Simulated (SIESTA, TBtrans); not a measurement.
# Transport through two Fe(100) faces with their outer planes 2.6 Å apart, first of a series, part 5 of 5

How does the conductance change along a series of junctions, the first being two Fe(100) faces with their outer planes 2.6 Å apart? The current runs along the third cell vector; the first and last atoms are layers of the leads.

SIESTA 5.4.2 and TBtrans 5.4.2; PBE, numerical atomic orbitals (DZP), PseudoDojo norm-conserving files converted to PSML; Green functions with half-infinite leads (the session's first sound run).

So far, conductance (G₀): step 4 (T(E) at 0 V, case gap 2.6 Å) 0.468; step 6 (another cell, case gap 3.1 Å) 0.357; step 8 (another cell, case gap 3.6 Å) 0.258; step 10 (another cell, case gap 4.1 Å) 0.180; step 12 (another cell, case gap 4.6 Å) 0.107.

**14. Transmission at zero bias, case gap 5.2 Å**

This step: PBE, numerical atomic orbitals (DZP), PseudoDojo norm-conserving files converted to PSML; Hamiltonian of the periodic cell between leads' self-energies (TBtrans 5.4.2).

TBT.fdf reads:

```
TS.Voltage 0 eV
TBT.HS DEV.TSHS
%block TBT.k
  18 0 0 0.0
  0 18 0 0.0
  0 0 1 0.0
%endblock TBT.k
%block TBT.Contour.line
  from -1.02 eV to 1.02 eV
  delta 0.04 eV
  method mid-rule
%endblock TBT.Contour.line
TBT.T.Bulk true
TBT.DOS.Gf true
TBT.T.Eig 0
TBT.Elecs.Eta 0.0001 eV
%include DEV.fdf
```

The run is started by

```bash
$ OMP_NUM_THREADS=1 mpirun -n 4 tbtrans TBT.fdf > s5.tbt0.out
```

The program printed:

```text
[set-up: chosen lines alone; mixer, timer, moment and ruler lines and repeats of a warning are left out throughout]
                           *  WELCOME TO TBtrans  *
reinit: Reading from file TBT.fdf
reinit: System Label: DEV
tbt: Number of transport k-points = 164
tbt: Electronic temperature (reference)             =  300.0000 K
tbt: No applied bias
tbt:           >> Electrodes <<
tbt: >> Left
tbt:   Chemical shift                               =    0.000000 eV
tbt:   Electronic temperature                       =  300.000000 K
[...]
Left principal cell is perfect!
 Right principal cell is perfect!
Region (4): [A]-device
  [ 7 -- 10 ]
  [ 1 -- 6 ]
  [ 7 -- 8 ]
  [ 11 -- 16 ]
  [ 9 -- 10 ]
Region (3): [TRI] device region
tbt: [memory] sum of electrode and sparse: 7.832 MB
tbt: Estimated file size of DEV.TBT_UP.nc: 9.804 MB
[...]
Currents (ensure entire Fermi function window):
Left -> Right, V [V] / I [A]:  0.00000     V /  0.00000     A
Left -> Right, V [V] / P [W]:  0.00000     V /  0.00000     W
[...]
tbt: Estimated file size of DEV.TBT_DN.nc: 9.804 MB
[...]
Currents (ensure entire Fermi function window):
Left -> Right, V [V] / I [A]:  0.00000     V /  0.00000     A
Left -> Right, V [V] / P [W]:  0.00000     V /  0.00000     W
```

The job ended after 4.9 min (4 MPI ranks of Intel Xeon 6975P-C (Granite Rapids), shared host; peak memory 0.3 GiB).

Each spin. Transmission against energy, zero at the Fermi level:

```tsv
energy (eV)	up	down
-1.000	0.0112	0.00489
-0.920	0.0123	0.00961
-0.840	0.0210	0.00938
-0.800	0.0162	0.0105
-0.720	0.0207	0.0157
-0.640	0.0297	0.0144
-0.600	0.0218	0.0179
-0.520	0.0234	0.0207
-0.400	0.0261	0.0147
-0.320	0.0289	0.0114
-0.200	0.0319	0.0123
-0.120	0.0338	0.00745
0.000	0.0372	0.0745
0.040	0.0383	0.0885
0.120	0.0402	0.0660
0.200	0.0423	0.0386
0.320	0.0461	0.0796
0.400	0.0486	0.0924
0.480	0.0511	0.0991
0.600	0.0545	0.132
0.720	0.0581	0.154
0.800	0.0606	0.139
0.880	0.0624	0.127
1.000	0.0653	0.220
```

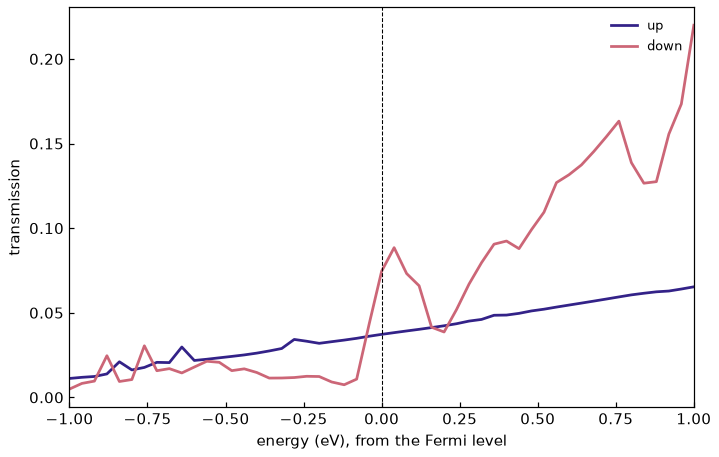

Transmission, plotted against energy.

The conductance is 0.0503 G0, 0.11 times that of the case gap 2.6 Å. Per area that is a resistance of 0.0205 Ω µm².

**15. The series together**

The runs compared:

```tsv
case	conductance (G₀)
gap 2.6 Å	0.4679
gap 3.1 Å	0.3566
gap 3.6 Å	0.2579
gap 4.1 Å	0.1802
gap 4.6 Å	0.1069
gap 5.2 Å	0.05030
```

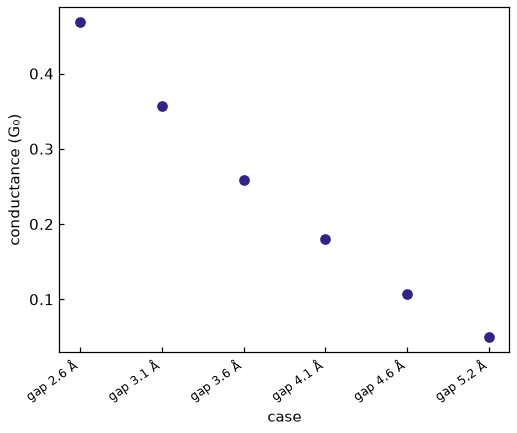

The series as plots.

The runs together, line up. Table of transmission, up by energy, zero at the Fermi level:

```tsv
energy (eV)	gap 2.6 Å	gap 3.1 Å	gap 3.6 Å	gap 4.1 Å	gap 4.6 Å	gap 5.2 Å
-1.000	0.471	0.343	0.215	0.110	0.0472	0.0112
-0.840	0.620	0.415	0.264	0.165	0.0839	0.0210
-0.800	0.598	0.412	0.264	0.158	0.0684	0.0162
-0.600	0.641	0.481	0.326	0.195	0.0910	0.0218
-0.400	0.642	0.496	0.349	0.219	0.107	0.0261
-0.200	0.703	0.564	0.403	0.258	0.129	0.0319
0.000	0.684	0.560	0.417	0.279	0.146	0.0372
0.200	0.692	0.580	0.441	0.303	0.163	0.0423
0.400	0.756	0.646	0.493	0.341	0.187	0.0486
0.600	0.840	0.697	0.531	0.372	0.207	0.0545
0.640	0.840	0.700	0.536	0.377	0.211	0.0557
0.800	0.838	0.710	0.559	0.402	0.228	0.0606
1.000	0.817	0.715	0.573	0.419	0.242	0.0653
```

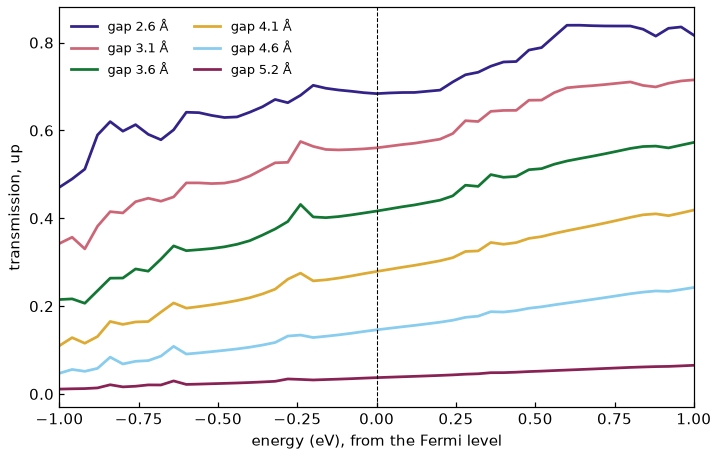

Transmission, up, plotted against energy.

**16. Trend over the series**

This step: conductance over a series of junctions (SIESTA post-processed).

The members are gathered to read the trend.

Conductance against gap:

```tsv
gap (Å)	conductance (G0 = 2e²/h, a cell)
2.60	0.468
3.10	0.357
3.60	0.258
4.10	0.180
4.60	0.107
5.20	0.0503
```

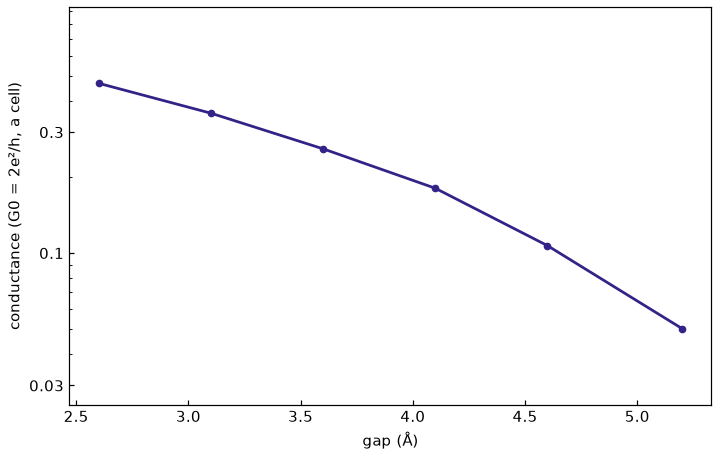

Conductance against gap.

**17. Results**

```
conductance, gap 2.6 Å : 0.468 G₀
conductance, gap 5.2 Å : 0.0503 G₀
```

The conductance goes from 0.468 to 0.0503 G0 as the gap goes from 2.6 to 5.2 Å, falling at every step. At the widest gap some transverse wave vectors still pass with T up to 0.97, so this is not plain tunnelling and no barrier height is read from it. In the case gap 2.6 Å the junction passes 33 % of what the lead's channels allow. Its spin polarisation (up − down)/(up + down) at the Fermi level is 47 %, and it runs from 42 to 50 % within 0.08 eV. The geometry stands as built, unrelaxed; at zero bias the first case bears forces up to 1.3 eV/Å on atoms away from the electrode layers. In the case gap 5.2 Å T(E), summed over spins, doesn't run one way near the Fermi level; it lies from 0.046 to 0.13 within 0.08 eV. The transverse mesh and the energy step were not refined, so the conductance is not shown to be converged. Of the session's 22 records, 8 are not shown: repeated electrode runs and relaxations, cycles of the same form as earlier ones, some side tests of settings, or summaries that rest on unsound runs.

[Logs are printed without paths, hosts, clocks, repeated set-up lines and the standing remarks that a program may print on its own settings, such as how far it seeks lower states.]

[Hosts, paths, dates, database ids (printed as entryN), source tags and the programs' standing remarks are cut or masked in the printed files.]

[The hand estimate by Mott's formula is printed only where it lies within 25 % of the full integral.]
